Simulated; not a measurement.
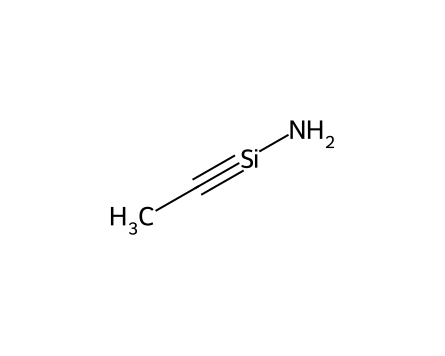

The drawing above gives the connectivity. Computed geometry: PBE0-D4/def2-TZVP optimisation. No frequency run is at hand to confirm it as a minimum.

What does the molecule look like in three dimensions?

Formula C₂H₅NSi. SMILES: `CC#[Si]N`. It has no ring. Among its groups: Si–N bond. The point group is Cs. Coordination: 1 C tetrahedral; 1 C bent; 1 Si bent; 1 N trigonal planar.

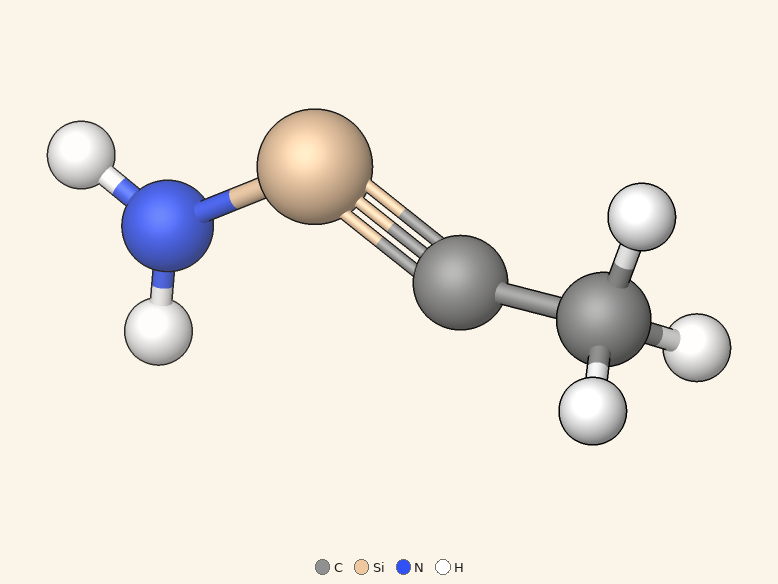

The PBE0-D4/def2-TZVP relaxation behind this (9 atoms in its input) took 77 s of wall time on 2 threads of Arm Neoverse V2. The host was shared, and the program was a development build.
